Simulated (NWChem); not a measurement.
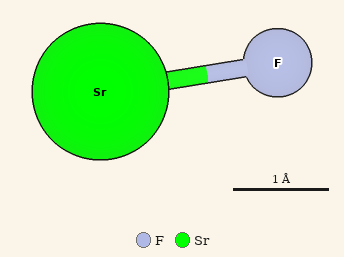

*The structure (ball-and-stick view, seen at a tilt). Sticks mark near contacts.*

Bond lengths as drawn: F–Sr 1.94 Å.

**Excited-state calculation of SrF (part 1 of 2)**

- system: SrF, multiplicity 2, SMILES [F][Sr]
- method: EOM-CCSD/6-31G*/LANL2DZ, UHF, core potentials lanl2dz ecp (NWChem 7.3.0)

The geometry comes from this level: GFN2-xTB.

### Input
```
start calc
title "FSr excited"
memory stack 880 mb heap 220 mb global 1100 mb

geometry noautosym nocenter noautoz
  F     0.000000    0.000000    0.000000
  Sr    0.000000    0.000000    1.943020
end

basis cartesian
  * library 6-31G* except Sr
  Sr library "lanl2dz ecp"
end

ecp
  Sr library "lanl2dz ecp"
end

scf
  doublet
  uhf
  maxiter 60
  tol2e 1e-05
  diis
  print medium
end

tce
  scf
  ccsd
  maxiter 100
  nroots 1
end

task tce energy
```

Hardware: 1 thread of Intel Xeon (Sapphire Rapids), 16 GiB of memory available, shared host.

Run as:
```bash
nwchem calc.nw > calc.out
```

### Output
```
Northwest Computational Chemistry Package (NWChem) 7.3.0
             --------------------------------------------------------

           Job information
           ---------------

    nwchem branch   = 7.3.0
    use scalapack   = T
    input           = calc.nw
    prefix          = calc.
    data base       = ./calc.db
    status          = startup
    nproc           =        1

           Memory information
           ------------------

    heap     =     28835840 doubles =      220.0 Mbytes
    stack    =    115343357 doubles =      880.0 Mbytes
    global   =    144179200 doubles =     1100.0 Mbytes (distinct from heap & stack)
    total    =    288358397 doubles =     2200.0 Mbytes
    verify   = yes
    hardfail = no

           Directory information
           ---------------------

  0 permanent = .
  0 scratch   = .

                                NWChem Input Module
                                -------------------

                                    -----------

 Scaling coordinates for geometry "geometry" by  1.889725989
 (inverse scale =  0.529177249)

                             Geometry "geometry" -> ""
                             -------------------------

 Output coordinates in angstroms (scale by  1.889725989 to convert to a.u.)

  No.       Tag          Charge          X              Y              Z
 ---- ---------------- ---------- -------------- -------------- --------------
    1 F                    9.0000     0.00000000     0.00000000     0.00000000
    2 Sr                  38.0000     0.00000000     0.00000000     1.94302000

      Atomic Mass
      -----------

      F                 18.998400
      Sr                87.905600

 Effective nuclear repulsion energy (a.u.)      93.1429522897

            Nuclear Dipole moment (a.u.)
            ----------------------------
        X                 Y               Z
 ---------------- ---------------- ----------------
     0.0000000000     0.0000000000   139.5274648326

            XYZ format geometry
            -------------------
     2
 geometry
 F                     0.00000000     0.00000000     0.00000000
 Sr                    0.00000000     0.00000000     1.94302000

 ==============================================================================
                                internuclear distances
 ------------------------------------------------------------------------------
       center one      |      center two      | atomic units |  angstroms
 ------------------------------------------------------------------------------
    2 Sr               |   1 F                |     3.67178  |     1.94302
 ------------------------------------------------------------------------------
                         number of included internuclear distances:          1
 ==============================================================================

 **** WARNING Zero Coefficient **** on atom "              Sr"
 angular momentum value: 0  standard basis set name: "lanl2dz ecp"
 input line that generated warning:
   655:       0.1099000              0.0000000              0.9046869

 Summary of "ao basis" -> "" (cartesian)
 ------------------------------------------------------------------------------
       Tag                 Description            Shells   Functions and Types
 ---------------- ------------------------------  ------  ---------------------
 Sr                       lanl2dz ecp                6       12   3s3p
 *                           6-31G*                all atoms except Sr

                 ECP       "ecp basis" -> "" (cartesian)
                -----
  [basis functions not shown]

                      Basis "ao basis" -> "ao basis" (cartesian)
                      -----
  [basis functions not shown]

 Summary of "ao basis" -> "ao basis" (cartesian)
 ------------------------------------------------------------------------------
       Tag                 Description            Shells   Functions and Types
 ---------------- ------------------------------  ------  ---------------------
 Sr                       lanl2dz ecp                6       12   3s3p
 F                           6-31G*                  6       15   3s2p1d

                                 NWChem SCF Module
                                 -----------------

  ao basis        = "ao basis"
  functions       =    27
  atoms           =     2
  alpha electrons =    10
  beta  electrons =     9
  charge          =   0.00
  wavefunction    = UHF
  input vectors   = atomic
  output vectors  = ./calc.movecs
  use symmetry    = F
  symmetry adapt  = F

 Summary of "ao basis" -> "ao basis" (cartesian)
 ------------------------------------------------------------------------------
       Tag                 Description            Shells   Functions and Types
 ---------------- ------------------------------  ------  ---------------------
 Sr                       lanl2dz ecp                6       12   3s3p
 F                           6-31G*                  6       15   3s2p1d

 Forming initial guess at       0.1s

      Superposition of Atomic Density Guess
      -------------------------------------

 Sum of atomic energies:        -135.41277692

      Non-variational initial energy
      ------------------------------

 Total energy =    -129.382536
 1-e energy   =    -236.827387
 2-e energy   =      82.933548
 HOMO         =      -0.157035
 LUMO         =       0.021825

 Starting SCF solution at       0.1s

 ----------------------------------------------
         Quadratically convergent UHF

 Convergence threshold     :          1.000E-04
 Maximum no. of iterations :           60
 Integral*density screening:          1.000E-05
 ----------------------------------------------

              iter       energy          gnorm     gmax       time
             ----- ------------------- --------- --------- --------
                 1     -129.4653425992  8.94D-01  2.94D-01      0.2
                 2     -129.5387954693  1.21D-01  4.69D-02      0.3
                 3     -129.5466673618  6.88D-03  3.32D-03      0.5
                 4     -129.5467054722  4.92D-05  1.65D-05      0.6

       Final UHF  results
       ------------------

         Total SCF energy =   -129.546705472242
      One electron energy =   -240.038055873855
      Two electron energy =     85.980047167486
 Nuclear repulsion energy =     24.511303234127

                       Sz =      0.5000
                 Sz(Sz+1) =      0.7500
                      S^2 =      0.7504

        Time for solution =      0.5s

          Final alpha eigenvalues
          -----------------------

              1
    1  -26.0818
    2   -1.8906
    3   -1.3989
    4   -1.0666
    5   -1.0666
    6   -1.0371
    7   -0.4717
    8   -0.4717
    9   -0.4679
   10   -0.1932
   11    0.0188
   12    0.0188
   13    0.0612
   14    0.1465
   15    0.1465
   16    0.1792
   17    1.4083
   18    1.6084
   19    1.6348
   20    1.6348

          Final beta eigenvalues
          ----------------------

              1
    1  -26.0816
    2   -1.8839
    3   -1.3975
    4   -1.0633
    5   -1.0633
    6   -1.0324
    7   -0.4724
    8   -0.4724
    9   -0.4652
   10    0.0161
   11    0.0383
   12    0.0383
   13    0.0703
   14    0.1692
   15    0.1692
   16    0.2059
   17    1.4119
   18    1.6128
   19    1.6353
   20    1.6353

                    UHF Final Alpha Molecular Orbital Analysis
                    ------------------------------------------

 Vector    2  Occ=1.000000D+00  E=-1.890642D+00
              MO Center=  4.9D-17, -1.0D-15,  1.9D+00, r^2= 6.3D-01
   Bfn.  Coefficient  Atom+Function         Bfn.  Coefficient  Atom+Function
  ----- ------------  ---------------      ----- ------------  ---------------
    16      0.996999  2 Sr s

 Vector    3  Occ=1.000000D+00  E=-1.398871D+00
              MO Center= -4.5D-17, -2.9D-17,  2.0D-01, r^2= 6.6D-01
   Bfn.  Coefficient  Atom+Function         Bfn.  Coefficient  Atom+Function
  ----- ------------  ---------------      ----- ------------  ---------------
     6      0.513520  1 F  s                  2      0.482161  1 F  s
     1     -0.223018  1 F  s                 21     -0.199694  2 Sr pz

 Vector    4  Occ=1.000000D+00  E=-1.066646D+00
              MO Center= -1.6D-16,  5.4D-17,  1.9D+00, r^2= 8.2D-01
   Bfn.  Coefficient  Atom+Function         Bfn.  Coefficient  Atom+Function
  ----- ------------  ---------------      ----- ------------  ---------------
    19      0.945960  2 Sr px                20     -0.307391  2 Sr py

 Vector    5  Occ=1.000000D+00  E=-1.066646D+00
              MO Center=  3.0D-16,  9.1D-16,  1.9D+00, r^2= 8.2D-01
   Bfn.  Coefficient  Atom+Function         Bfn.  Coefficient  Atom+Function
  ----- ------------  ---------------      ----- ------------  ---------------
    20      0.945960  2 Sr py                19      0.307391  2 Sr px

 Vector    6  Occ=1.000000D+00  E=-1.037065D+00
              MO Center= -3.5D-16, -3.1D-16,  1.7D+00, r^2= 1.2D+00
   Bfn.  Coefficient  Atom+Function         Bfn.  Coefficient  Atom+Function
  ----- ------------  ---------------      ----- ------------  ---------------
    21      0.965136  2 Sr pz                 6      0.263534  1 F  s

 Vector    7  Occ=1.000000D+00  E=-4.716619D-01
              MO Center=  1.1D-16, -1.7D-16,  3.0D-02, r^2= 5.4D-01
   Bfn.  Coefficient  Atom+Function         Bfn.  Coefficient  Atom+Function
  ----- ------------  ---------------      ----- ------------  ---------------
     4      0.613302  1 F  py                 8      0.520715  1 F  py

 Vector    8  Occ=1.000000D+00  E=-4.716619D-01
              MO Center=  6.3D-17, -9.4D-17,  3.0D-02, r^2= 5.4D-01
   Bfn.  Coefficient  Atom+Function         Bfn.  Coefficient  Atom+Function
  ----- ------------  ---------------      ----- ------------  ---------------
     3      0.613302  1 F  px                 7      0.520715  1 F  px

 Vector    9  Occ=1.000000D+00  E=-4.678731D-01
              MO Center= -4.5D-17,  2.8D-16,  9.2D-02, r^2= 8.0D-01
   Bfn.  Coefficient  Atom+Function         Bfn.  Coefficient  Atom+Function
  ----- ------------  ---------------      ----- ------------  ---------------
     5      0.621175  1 F  pz                 9      0.544823  1 F  pz
    21      0.319624  2 Sr pz

 Vector   10  Occ=1.000000D+00  E=-1.931522D-01
              MO Center= -1.9D-16,  3.3D-15,  3.1D+00, r^2= 6.0D+00
   Bfn.  Coefficient  Atom+Function         Bfn.  Coefficient  Atom+Function
  ----- ------------  ---------------      ----- ------------  ---------------
    18      0.828562  2 Sr s                 17      0.347485  2 Sr s
    24      0.331119  2 Sr pz                21     -0.158525  2 Sr pz

 Vector   11  Occ=0.000000D+00  E= 1.879481D-02
              MO Center=  9.0D-16,  3.9D-18,  2.0D+00, r^2= 1.6D+01
   Bfn.  Coefficient  Atom+Function         Bfn.  Coefficient  Atom+Function
  ----- ------------  ---------------      ----- ------------  ---------------
    25      0.982790  2 Sr px                19     -0.153113  2 Sr px

 Vector   12  Occ=0.000000D+00  E= 1.879481D-02
              MO Center=  2.6D-17, -5.8D-15,  2.0D+00, r^2= 1.6D+01
   Bfn.  Coefficient  Atom+Function         Bfn.  Coefficient  Atom+Function
  ----- ------------  ---------------      ----- ------------  ---------------
    26      0.982790  2 Sr py                20     -0.153113  2 Sr py

 Vector   13  Occ=0.000000D+00  E= 6.118064D-02
              MO Center=  1.4D-16,  1.8D-15,  1.2D+00, r^2= 1.8D+01
   Bfn.  Coefficient  Atom+Function         Bfn.  Coefficient  Atom+Function
  ----- ------------  ---------------      ----- ------------  ---------------
    27      1.212544  2 Sr pz                24     -0.335739  2 Sr pz
    18     -0.329340  2 Sr s                  6      0.320985  1 F  s

 Vector   14  Occ=0.000000D+00  E= 1.464722D-01
              MO Center= -9.6D-18, -3.2D-16,  2.0D+00, r^2= 1.4D+01
   Bfn.  Coefficient  Atom+Function         Bfn.  Coefficient  Atom+Function
  ----- ------------  ---------------      ----- ------------  ---------------
    23      1.666983  2 Sr py                26     -1.297497  2 Sr py
    20     -0.194230  2 Sr py

 Vector   15  Occ=0.000000D+00  E= 1.464722D-01
              MO Center= -1.4D-15,  3.0D-17,  2.0D+00, r^2= 1.4D+01
   Bfn.  Coefficient  Atom+Function         Bfn.  Coefficient  Atom+Function
  ----- ------------  ---------------      ----- ------------  ---------------
    22      1.666983  2 Sr px                25     -1.297497  2 Sr px
    19     -0.194230  2 Sr px

 Vector   16  Occ=0.000000D+00  E= 1.791777D-01
              MO Center=  7.0D-16,  2.6D-16,  2.0D+00, r^2= 1.2D+01
   Bfn.  Coefficient  Atom+Function         Bfn.  Coefficient  Atom+Function
  ----- ------------  ---------------      ----- ------------  ---------------
    24      1.764309  2 Sr pz                27     -1.119893  2 Sr pz
     6      0.879721  1 F  s                 18     -0.385950  2 Sr s

 Vector   17  Occ=0.000000D+00  E= 1.408289D+00
              MO Center=  7.0D-16,  1.3D-16,  2.8D-01, r^2= 2.7D+00
   Bfn.  Coefficient  Atom+Function         Bfn.  Coefficient  Atom+Function
  ----- ------------  ---------------      ----- ------------  ---------------
     6      4.224129  1 F  s                  2     -2.071563  1 F  s
    10     -0.985417  1 F  dxx               13     -0.985417  1 F  dyy
    15     -0.976215  1 F  dzz               18     -0.541959  2 Sr s
    17      0.480272  2 Sr s                 24      0.411684  2 Sr pz
    16      0.405603  2 Sr s                 21      0.223315  2 Sr pz

 Vector   18  Occ=0.000000D+00  E= 1.608352D+00
              MO Center=  8.5D-16,  1.8D-16,  1.0D-01, r^2= 2.2D+00
   Bfn.  Coefficient  Atom+Function         Bfn.  Coefficient  Atom+Function
  ----- ------------  ---------------      ----- ------------  ---------------
     9     -0.947672  1 F  pz                17     -0.920862  2 Sr s
     5      0.900548  1 F  pz                16     -0.810709  2 Sr s
     6      0.641167  1 F  s                 18      0.407386  2 Sr s
     2     -0.287757  1 F  s                 21     -0.191019  2 Sr pz
    10     -0.158775  1 F  dxx               13     -0.158775  1 F  dyy

 Vector   19  Occ=0.000000D+00  E= 1.634828D+00
              MO Center= -6.4D-16, -1.4D-15,  4.2D-02, r^2= 9.6D-01
   Bfn.  Coefficient  Atom+Function         Bfn.  Coefficient  Atom+Function
  ----- ------------  ---------------      ----- ------------  ---------------
     8     -0.864015  1 F  py                 4      0.802773  1 F  py
     7     -0.595560  1 F  px                 3      0.553346  1 F  px
```

Run time: the NWChem run behind this (2 atoms in its input) needed 3.3 s of wall time on one thread of Intel Xeon Platinum 8488C (Sapphire Rapids). The machine was shared with other jobs, which can slow a run.
